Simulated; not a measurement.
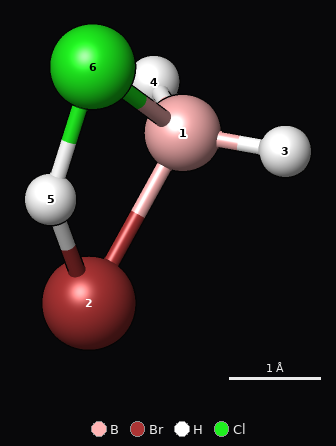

The input geometry (ball-and-stick view, seen at a tilt; atoms are numbered from 1 in the order of the input).

# Molecular dynamics, with input and output: BH$_{3}$BrCl (part 1 of 5)

- system: BH$_{3}$BrCl
- method: RKS PBE0/def2-SVP

It belongs to a series of runs on one base structure; here: dynamics from the highest image of the converged band. Figures and captions count atoms from 1; the log counts them from 0 in places.

**Input file**
```yaml
crystal:
  periodic: [false, false, false]
  atoms:
    - { symbol: B, position_ang: [-0.520182, -0.179932, 0.285444] }
    - { symbol: Br, position_ang: [1.122885, -1.163445, -0.706275] }
    - { symbol: H, position_ang: [-1.501189, -0.343894, -0.384991] }
    - { symbol: H, position_ang: [-0.453409, -0.448526, 1.452564] }
    - { symbol: H, position_ang: [1.148462, 0.507704, -0.623047] }
    - { symbol: Cl, position_ang: [0.203432, 1.628192, -0.023696] }
basis:
  gaussian: { orbitals: def2-SVP }
hamiltonian:
  xc: pbe0
md:
  timestep: 0.5
  n_steps: 200
  ensemble: nve
  temperature: 300.0
  initial_velocities: maxwell_boltzmann
  seed: 7703
```

Hardware: 2 threads of AMD EPYC (Zen 5), 16 GiB of memory available, shared host.

Launch command:
```bash
dft run input.yaml --threads 2 --pin off --max-ram 3072MiB --backend cpu --events-out ev --progress --plain --runs-dir out
```

**Output**
```
Engine: dft, x86_64-unknown-linux-gnu
Functional definition: PBE0
  parameter a = 0.25
  parameter kappa = 0.804
  parameter beta = 0.06672455060314922
  exchange = (1 - a)*pbe_x(kappa = kappa, mu = beta*pi^2/3) + a*exact_x
  correlation = pbe_c(beta = beta)
831 factors; integrals over basis functions are off by at most 3.5e-4 eV
mean field evaluation 1: about -83266.9629 eV, gradient 1.6e1 eV
mean field evaluation 2: about -83267.0515 eV, gradient 1.6e1 eV
mean field evaluation 4: about -83267.8822 eV, gradient 6.2e-1 eV
mean field evaluation 8: about -83267.9046 eV, gradient 3.3e-2 eV
mean field -83267.90456113 eV, -3060.0390516087 hartree, gradient 1.9e-5 eV, S^2 0.000000; 0 other end points of the search recorded, 0 dependent functions left out
the calculation of the forces begins
reference -83267.90458149 eV, -3060.0390523569 hartree; 30, 30 occupied and 49, 49 virtual orbitals, 831 factors
md step     0: t =     0.00 fs  T =   300.0 K  F+E_penalty+E_count = -83267.90456113 eV  E_kin = 0.155112 eV  conserved = -83267.74944913 eV  (25 SCF iters)
these checks for a lower state are left out or cut short: starts, cluster_reference, orbital_swaps, neighbouring_geometries, increment
831 factors; integrals over basis functions are off by at most 3.7e-4 eV
mean field evaluation 16: about -83267.8777 eV, gradient 9.5e-1 eV
mean field -83267.90164493 eV, -3060.0389444404 hartree, gradient 2.3e-5 eV, S^2 0.000000; 0 other end points of the search recorded, 0 dependent functions left out
the calculation of the forces begins
reference -83267.90166532 eV, -3060.0389451895 hartree; 30, 30 occupied and 49, 49 virtual orbitals, 831 factors
md step     1: t =     0.50 fs  T =   294.5 K  F+E_penalty+E_count = -83267.90164493 eV  E_kin = 0.152257 eV  conserved = -83267.74938832 eV  (29 SCF iters)
[... from here on the SCF iterations and repeated set-up lines of each step are left out, up to the last step ...]
md step     2: t =     1.00 fs  T =   279.0 K  F+E_penalty+E_count = -83267.89349400 eV  E_kin = 0.144230 eV  conserved = -83267.74926421 eV  (29 SCF iters)
md step     3: t =     1.50 fs  T =   257.0 K  F+E_penalty+E_count = -83267.88199243 eV  E_kin = 0.132883 eV  conserved = -83267.74910977 eV  (29 SCF iters)
md step     4: t =     2.00 fs  T =   233.2 K  F+E_penalty+E_count = -83267.86953588 eV  E_kin = 0.120579 eV  conserved = -83267.74895715 eV  (29 SCF iters)
md step     5: t =     2.50 fs  T =   212.1 K  F+E_penalty+E_count = -83267.85851564 eV  E_kin = 0.109682 eV  conserved = -83267.74883348 eV  (29 SCF iters)
md step     6: t =     3.00 fs  T =   197.5 K  F+E_penalty+E_count = -83267.85088428 eV  E_kin = 0.102127 eV  conserved = -83267.74875758 eV  (29 SCF iters)
md step     7: t =     3.50 fs  T =   191.7 K  F+E_penalty+E_count = -83267.84784805 eV  E_kin = 0.099108 eV  conserved = -83267.74873971 eV  (29 SCF iters)
md step     8: t =     4.00 fs  T =   195.2 K  F+E_penalty+E_count = -83267.84969650 eV  E_kin = 0.100915 eV  conserved = -83267.74878185 eV  (29 SCF iters)
md step     9: t =     4.50 fs  T =   206.7 K  F+E_penalty+E_count = -83267.85576749 eV  E_kin = 0.106890 eV  conserved = -83267.74887744 eV  (29 SCF iters)
md step    10: t =     5.00 fs  T =   223.5 K  F+E_penalty+E_count = -83267.86455010 eV  E_kin = 0.115537 eV  conserved = -83267.74901318 eV  (29 SCF iters)
md step    11: t =     5.50 fs  T =   241.3 K  F+E_penalty+E_count = -83267.87391845 eV  E_kin = 0.124753 eV  conserved = -83267.74916567 eV  (28 SCF iters)
md step    12: t =     6.00 fs  T =   255.7 K  F+E_penalty+E_count = -83267.88150474 eV  E_kin = 0.132200 eV  conserved = -83267.74930524 eV  (28 SCF iters)
md step    13: t =     6.50 fs  T =   262.6 K  F+E_penalty+E_count = -83267.88517829 eV  E_kin = 0.135780 eV  conserved = -83267.74939806 eV  (28 SCF iters)
md step    14: t =     7.00 fs  T =   259.5 K  F+E_penalty+E_count = -83267.88357494 eV  E_kin = 0.134161 eV  conserved = -83267.74941429 eV  (28 SCF iters)
md step    15: t =     7.50 fs  T =   246.1 K  F+E_penalty+E_count = -83267.87655713 eV  E_kin = 0.127220 eV  conserved = -83267.74933715 eV  (28 SCF iters)
md step    16: t =     8.00 fs  T =   224.9 K  F+E_penalty+E_count = -83267.86545045 eV  E_kin = 0.116276 eV  conserved = -83267.74917431 eV  (28 SCF iters)
md step    17: t =     8.50 fs  T =   201.0 K  F+E_penalty+E_count = -83267.85289884 eV  E_kin = 0.103936 eV  conserved = -83267.74896272 eV  (26 SCF iters)
md step    18: t =     9.00 fs  T =   180.9 K  F+E_penalty+E_count = -83267.84227317 eV  E_kin = 0.093512 eV  conserved = -83267.74876164 eV  (28 SCF iters)
md step    19: t =     9.50 fs  T =   170.4 K  F+E_penalty+E_count = -83267.83674288 eV  E_kin = 0.088108 eV  conserved = -83267.74863464 eV  (28 SCF iters)
md step    20: t =    10.00 fs  T =   173.4 K  F+E_penalty+E_count = -83267.83830148 eV  E_kin = 0.089678 eV  conserved = -83267.74862356 eV  (28 SCF iters)
md step    21: t =    10.50 fs  T =   190.3 K  F+E_penalty+E_count = -83267.84712758 eV  E_kin = 0.098397 eV  conserved = -83267.74873059 eV  (28 SCF iters)
md step    22: t =    11.00 fs  T =   217.8 K  F+E_penalty+E_count = -83267.86155136 eV  E_kin = 0.112634 eV  conserved = -83267.74891749 eV  (28 SCF iters)
md step    23: t =    11.50 fs  T =   250.5 K  F+E_penalty+E_count = -83267.87863662 eV  E_kin = 0.129514 eV  conserved = -83267.74912294 eV  (28 SCF iters)
md step    24: t =    12.00 fs  T =   282.1 K  F+E_penalty+E_count = -83267.89512164 eV  E_kin = 0.145834 eV  conserved = -83267.74928747 eV  (28 SCF iters)
md step    25: t =    12.50 fs  T =   307.5 K  F+E_penalty+E_count = -83267.90834577 eV  E_kin = 0.158973 eV  conserved = -83267.74937286 eV  (28 SCF iters)
md step    26: t =    13.00 fs  T =   323.9 K  F+E_penalty+E_count = -83267.91686290 eV  E_kin = 0.167494 eV  conserved = -83267.74936901 eV  (28 SCF iters)
md step    27: t =    13.50 fs  T =   331.4 K  F+E_penalty+E_count = -83267.92062529 eV  E_kin = 0.171336 eV  conserved = -83267.74928970 eV  (28 SCF iters)
md step    28: t =    14.00 fs  T =   331.9 K  F+E_penalty+E_count = -83267.92079315 eV  E_kin = 0.171631 eV  conserved = -83267.74916244 eV  (28 SCF iters)
md step    29: t =    14.50 fs  T =   329.4 K  F+E_penalty+E_count = -83267.91931663 eV  E_kin = 0.170298 eV  conserved = -83267.74901872 eV  (29 SCF iters)
md step    30: t =    15.00 fs  T =   327.9 K  F+E_penalty+E_count = -83267.91844251 eV  E_kin = 0.169556 eV  conserved = -83267.74888685 eV  (29 SCF iters)
md step    31: t =    15.50 fs  T =   331.6 K  F+E_penalty+E_count = -83267.92025775 eV  E_kin = 0.171469 eV  conserved = -83267.74878902 eV  (23 SCF iters)
md step    32: t =    16.00 fs  T =   343.5 K  F+E_penalty+E_count = -83267.92632824 eV  E_kin = 0.177589 eV  conserved = -83267.74873963 eV  (23 SCF iters)
md step    33: t =    16.50 fs  T =   365.0 K  F+E_penalty+E_count = -83267.93745718 eV  E_kin = 0.188711 eV  conserved = -83267.74874570 eV  (24 SCF iters)
md step    34: t =    17.00 fs  T =   396.0 K  F+E_penalty+E_count = -83267.95356534 eV  E_kin = 0.204758 eV  conserved = -83267.74880747 eV  (23 SCF iters)
md step    35: t =    17.50 fs  T =   434.7 K  F+E_penalty+E_count = -83267.97369162 eV  E_kin = 0.224774 eV  conserved = -83267.74891743 eV  (29 SCF iters)
md step    36: t =    18.00 fs  T =   477.8 K  F+E_penalty+E_count = -83267.99611902 eV  E_kin = 0.247059 eV  conserved = -83267.74906008 eV  (29 SCF iters)
md step    37: t =    18.50 fs  T =   521.1 K  F+E_penalty+E_count = -83268.01862924 eV  E_kin = 0.269417 eV  conserved = -83267.74921200 eV  (26 SCF iters)
md step    38: t =    19.00 fs  T =   560.0 K  F+E_penalty+E_count = -83268.03888133 eV  E_kin = 0.289538 eV  conserved = -83267.74934371 eV  (29 SCF iters)
md step    39: t =    19.50 fs  T =   590.8 K  F+E_penalty+E_count = -83268.05488307 eV  E_kin = 0.305459 eV  conserved = -83267.74942368 eV  (29 SCF iters)
md step    40: t =    20.00 fs  T =   611.3 K  F+E_penalty+E_count = -83268.06548144 eV  E_kin = 0.316055 eV  conserved = -83267.74942630 eV  (29 SCF iters)
md step    41: t =    20.50 fs  T =   621.6 K  F+E_penalty+E_count = -83268.07074735 eV  E_kin = 0.321405 eV  conserved = -83267.74934217 eV  (28 SCF iters)
md step    42: t =    21.00 fs  T =   624.5 K  F+E_penalty+E_count = -83268.07209977 eV  E_kin = 0.322913 eV  conserved = -83267.74918649 eV  (28 SCF iters)
md step    43: t =    21.50 fs  T =   624.8 K  F+E_penalty+E_count = -83268.07204526 eV  E_kin = 0.323044 eV  conserved = -83267.74900101 eV  (28 SCF iters)
md step    44: t =    22.00 fs  T =   628.0 K  F+E_penalty+E_count = -83268.07351891 eV  E_kin = 0.324675 eV  conserved = -83267.74884352 eV  (28 SCF iters)
md step    45: t =    22.50 fs  T =   638.7 K  F+E_penalty+E_count = -83268.07898946 eV  E_kin = 0.330222 eV  conserved = -83267.74876724 eV  (28 SCF iters)
md step    46: t =    23.00 fs  T =   659.2 K  F+E_penalty+E_count = -83268.08964074 eV  E_kin = 0.340841 eV  conserved = -83267.74879998 eV  (28 SCF iters)
md step    47: t =    23.50 fs  T =   688.6 K  F+E_penalty+E_count = -83268.10496165 eV  E_kin = 0.356024 eV  conserved = -83267.74893782 eV  (28 SCF iters)
md step    48: t =    24.00 fs  T =   722.9 K  F+E_penalty+E_count = -83268.12288142 eV  E_kin = 0.373757 eV  conserved = -83267.74912392 eV  (28 SCF iters)
md step    49: t =    24.50 fs  T =   756.5 K  F+E_penalty+E_count = -83268.14046982 eV  E_kin = 0.391161 eV  conserved = -83267.74930873 eV  (28 SCF iters)
md step    50: t =    25.00 fs  T =   784.0 K  F+E_penalty+E_count = -83268.15478278 eV  E_kin = 0.405339 eV  conserved = -83267.74944367 eV  (29 SCF iters)
md step    51: t =    25.50 fs  T =   801.0 K  F+E_penalty+E_count = -83268.16363440 eV  E_kin = 0.414132 eV  conserved = -83267.74950289 eV  (29 SCF iters)
md step    52: t =    26.00 fs  T =   805.6 K  F+E_penalty+E_count = -83268.16603285 eV  E_kin = 0.416551 eV  conserved = -83267.74948152 eV  (29 SCF iters)
md step    53: t =    26.50 fs  T =   798.5 K  F+E_penalty+E_count = -83268.16225551 eV  E_kin = 0.412860 eV  conserved = -83267.74939589 eV  (29 SCF iters)
md step    54: t =    27.00 fs  T =   782.1 K  F+E_penalty+E_count = -83268.15362309 eV  E_kin = 0.404352 eV  conserved = -83267.74927073 eV  (29 SCF iters)
md step    55: t =    27.50 fs  T =   760.1 K  F+E_penalty+E_count = -83268.14211734 eV  E_kin = 0.392985 eV  conserved = -83267.74913268 eV  (29 SCF iters)
md step    56: t =    28.00 fs  T =   736.8 K  F+E_penalty+E_count = -83268.12995455 eV  E_kin = 0.380949 eV  conserved = -83267.74900599 eV  (25 SCF iters)
md step    57: t =    28.50 fs  T =   716.2 K  F+E_penalty+E_count = -83268.11919226 eV  E_kin = 0.370283 eV  conserved = -83267.74890959 eV  (29 SCF iters)
md step    58: t =    29.00 fs  T =   701.2 K  F+E_penalty+E_count = -83268.11141256 eV  E_kin = 0.362555 eV  conserved = -83267.74885706 eV  (29 SCF iters)
md step    59: t =    29.50 fs  T =   693.6 K  F+E_penalty+E_count = -83268.10749652 eV  E_kin = 0.358641 eV  conserved = -83267.74885572 eV  (29 SCF iters)
md step    60: t =    30.00 fs  T =   693.6 K  F+E_penalty+E_count = -83268.10750127 eV  E_kin = 0.358595 eV  conserved = -83267.74890604 eV  (29 SCF iters)
md step    61: t =    30.50 fs  T =   699.5 K  F+E_penalty+E_count = -83268.11065002 eV  E_kin = 0.361648 eV  conserved = -83267.74900186 eV  (29 SCF iters)
md step    62: t =    31.00 fs  T =   708.5 K  F+E_penalty+E_count = -83268.11544542 eV  E_kin = 0.366317 eV  conserved = -83267.74912829 eV  (29 SCF iters)
md step    63: t =    31.50 fs  T =   716.9 K  F+E_penalty+E_count = -83268.11991910 eV  E_kin = 0.370658 eV  conserved = -83267.74926091 eV  (28 SCF iters)
md step    64: t =    32.00 fs  T =   720.7 K  F+E_penalty+E_count = -83268.12201567 eV  E_kin = 0.372646 eV  conserved = -83267.74937006 eV  (28 SCF iters)
md step    65: t =    32.50 fs  T =   716.9 K  F+E_penalty+E_count = -83268.12006799 eV  E_kin = 0.370644 eV  conserved = -83267.74942435 eV  (28 SCF iters)
md step    66: t =    33.00 fs  T =   703.8 K  F+E_penalty+E_count = -83268.11328445 eV  E_kin = 0.363885 eV  conserved = -83267.74939988 eV  (28 SCF iters)
md step    67: t =    33.50 fs  T =   682.4 K  F+E_penalty+E_count = -83268.10210958 eV  E_kin = 0.352820 eV  conserved = -83267.74928997 eV  (28 SCF iters)
md step    68: t =    34.00 fs  T =   656.0 K  F+E_penalty+E_count = -83268.08830328 eV  E_kin = 0.339189 eV  conserved = -83267.74911453 eV  (28 SCF iters)
md step    69: t =    34.50 fs  T =   629.9 K  F+E_penalty+E_count = -83268.07461837 eV  E_kin = 0.325700 eV  conserved = -83267.74891809 eV  (28 SCF iters)
md step    70: t =    35.00 fs  T =   609.9 K  F+E_penalty+E_count = -83268.06409696 eV  E_kin = 0.315337 eV  conserved = -83267.74875977 eV  (28 SCF iters)
md step    71: t =    35.50 fs  T =   600.5 K  F+E_penalty+E_count = -83268.05916883 eV  E_kin = 0.310479 eV  conserved = -83267.74868980 eV  (28 SCF iters)
md step    72: t =    36.00 fs  T =   603.7 K  F+E_penalty+E_count = -83268.06088434 eV  E_kin = 0.312155 eV  conserved = -83267.74872976 eV  (28 SCF iters)
md step    73: t =    36.50 fs  T =   618.4 K  F+E_penalty+E_count = -83268.06858906 eV  E_kin = 0.319726 eV  conserved = -83267.74886321 eV  (28 SCF iters)
md step    74: t =    37.00 fs  T =   640.4 K  F+E_penalty+E_count = -83268.08017341 eV  E_kin = 0.331129 eV  conserved = -83267.74904422 eV  (25 SCF iters)
md step    75: t =    37.50 fs  T =   664.5 K  F+E_penalty+E_count = -83268.09277188 eV  E_kin = 0.343557 eV  conserved = -83267.74921472 eV  (29 SCF iters)
md step    76: t =    38.00 fs  T =   685.2 K  F+E_penalty+E_count = -83268.10362959 eV  E_kin = 0.354295 eV  conserved = -83267.74933458 eV  (29 SCF iters)
md step    77: t =    38.50 fs  T =   699.0 K  F+E_penalty+E_count = -83268.11079294 eV  E_kin = 0.361414 eV  conserved = -83267.74937903 eV  (29 SCF iters)
md step    78: t =    39.00 fs  T =   704.3 K  F+E_penalty+E_count = -83268.11348841 eV  E_kin = 0.364140 eV  conserved = -83267.74934822 eV  (29 SCF iters)
md step    79: t =    39.50 fs  T =   701.8 K  F+E_penalty+E_count = -83268.11213351 eV  E_kin = 0.362874 eV  conserved = -83267.74925936 eV  (29 SCF iters)
md step    80: t =    40.00 fs  T =   694.2 K  F+E_penalty+E_count = -83268.10808129 eV  E_kin = 0.358943 eV  conserved = -83267.74913827 eV  (29 SCF iters)
md step    81: t =    40.50 fs  T =   685.1 K  F+E_penalty+E_count = -83268.10322306 eV  E_kin = 0.354212 eV  conserved = -83267.74901140 eV  (29 SCF iters)
md step    82: t =    41.00 fs  T =   678.2 K  F+E_penalty+E_count = -83268.09956229 eV  E_kin = 0.350660 eV  conserved = -83267.74890248 eV  (29 SCF iters)
md step    83: t =    41.50 fs  T =   676.9 K  F+E_penalty+E_count = -83268.09882933 eV  E_kin = 0.349999 eV  conserved = -83267.74883029 eV  (29 SCF iters)
md step    84: t =    42.00 fs  T =   683.4 K  F+E_penalty+E_count = -83268.10217712 eV  E_kin = 0.353370 eV  conserved = -83267.74880688 eV  (29 SCF iters)
md step    85: t =    42.50 fs  T =   698.5 K  F+E_penalty+E_count = -83268.10998013 eV  E_kin = 0.361142 eV  conserved = -83267.74883788 eV  (25 SCF iters)
md step    86: t =    43.00 fs  T =   721.1 K  F+E_penalty+E_count = -83268.12174543 eV  E_kin = 0.372824 eV  conserved = -83267.74892093 eV  (25 SCF iters)
md step    87: t =    43.50 fs  T =   748.7 K  F+E_penalty+E_count = -83268.13615225 eV  E_kin = 0.387106 eV  conserved = -83267.74904639 eV  (25 SCF iters)
md step    88: t =    44.00 fs  T =   777.6 K  F+E_penalty+E_count = -83268.15122445 eV  E_kin = 0.402031 eV  conserved = -83267.74919368 eV  (24 SCF iters)
md step    89: t =    44.50 fs  T =   803.3 K  F+E_penalty+E_count = -83268.16465175 eV  E_kin = 0.415316 eV  conserved = -83267.74933608 eV  (30 SCF iters)
md step    90: t =    45.00 fs  T =   821.6 K  F+E_penalty+E_count = -83268.17422801 eV  E_kin = 0.424787 eV  conserved = -83267.74944122 eV  (28 SCF iters)
md step    91: t =    45.50 fs  T =   829.5 K  F+E_penalty+E_count = -83268.17836019 eV  E_kin = 0.428881 eV  conserved = -83267.74947874 eV  (29 SCF iters)
md step    92: t =    46.00 fs  T =   826.1 K  F+E_penalty+E_count = -83268.17653543 eV  E_kin = 0.427105 eV  conserved = -83267.74942995 eV  (25 SCF iters)
md step    93: t =    46.50 fs  T =   812.9 K  F+E_penalty+E_count = -83268.16959652 eV  E_kin = 0.420300 eV  conserved = -83267.74929679 eV  (29 SCF iters)
md step    94: t =    47.00 fs  T =   794.1 K  F+E_penalty+E_count = -83268.15968156 eV  E_kin = 0.410572 eV  conserved = -83267.74910960 eV  (28 SCF iters)
md step    95: t =    47.50 fs  T =   775.2 K  F+E_penalty+E_count = -83268.14975248 eV  E_kin = 0.400828 eV  conserved = -83267.74892471 eV  (24 SCF iters)
md step    96: t =    48.00 fs  T =   762.0 K  F+E_penalty+E_count = -83268.14277094 eV  E_kin = 0.393981 eV  conserved = -83267.74878966 eV  (25 SCF iters)
md step    97: t =    48.50 fs  T =   758.3 K  F+E_penalty+E_count = -83268.14083953 eV  E_kin = 0.392088 eV  conserved = -83267.74875200 eV  (24 SCF iters)
md step    98: t =    49.00 fs  T =   765.3 K  F+E_penalty+E_count = -83268.14453604 eV  E_kin = 0.395715 eV  conserved = -83267.74882076 eV  (24 SCF iters)
md step    99: t =    49.50 fs  T =   781.0 K  F+E_penalty+E_count = -83268.15277558 eV  E_kin = 0.403806 eV  conserved = -83267.74896978 eV  (24 SCF iters)
md step   100: t =    50.00 fs  T =   800.8 K  F+E_penalty+E_count = -83268.16321106 eV  E_kin = 0.414062 eV  conserved = -83267.74914916 eV  (24 SCF iters)
md step   101: t =    50.50 fs  T =   819.5 K  F+E_penalty+E_count = -83268.17299784 eV  E_kin = 0.423692 eV  conserved = -83267.74930543 eV  (29 SCF iters)
md step   102: t =    51.00 fs  T =   832.1 K  F+E_penalty+E_count = -83268.17962137 eV  E_kin = 0.430222 eV  conserved = -83267.74939960 eV  (29 SCF iters)
md step   103: t =    51.50 fs  T =   835.7 K  F+E_penalty+E_count = -83268.18151799 eV  E_kin = 0.432103 eV  conserved = -83267.74941508 eV  (30 SCF iters)
md step   104: t =    52.00 fs  T =   829.7 K  F+E_penalty+E_count = -83268.17835462 eV  E_kin = 0.428998 eV  conserved = -83267.74935657 eV  (30 SCF iters)
md step   105: t =    52.50 fs  T =   815.7 K  F+E_penalty+E_count = -83268.17097350 eV  E_kin = 0.421730 eV  conserved = -83267.74924390 eV  (29 SCF iters)
md step   106: t =    53.00 fs  T =   796.8 K  F+E_penalty+E_count = -83268.16109555 eV  E_kin = 0.411992 eV  conserved = -83267.74910378 eV  (30 SCF iters)
md step   107: t =    53.50 fs  T =   777.4 K  F+E_penalty+E_count = -83268.15090353 eV  E_kin = 0.401940 eV  conserved = -83267.74896372 eV  (24 SCF iters)
md step   108: t =    54.00 fs  T =   761.6 K  F+E_penalty+E_count = -83268.14260444 eV  E_kin = 0.393757 eV  conserved = -83267.74884739 eV  (24 SCF iters)
md step   109: t =    54.50 fs  T =   752.9 K  F+E_penalty+E_count = -83268.13804204 eV  E_kin = 0.389269 eV  conserved = -83267.74877317 eV  (24 SCF iters)
md step   110: t =    55.00 fs  T =   753.6 K  F+E_penalty+E_count = -83268.13839661 eV  E_kin = 0.389644 eV  conserved = -83267.74875277 eV  (24 SCF iters)
md step   111: t =    55.50 fs  T =   764.4 K  F+E_penalty+E_count = -83268.14399537 eV  E_kin = 0.395205 eV  conserved = -83267.74879025 eV  (24 SCF iters)
md step   112: t =    56.00 fs  T =   784.0 K  F+E_penalty+E_count = -83268.15424778 eV  E_kin = 0.405367 eV  conserved = -83267.74888105 eV  (26 SCF iters)
```

The PBE0/def2-SVP dynamics run behind this (6 atoms in its input) needed 1.9 min of wall time on 2 threads of AMD EPYC 9R45 (Zen 5). The machine was shared, so the time is rough. The program was a development build.
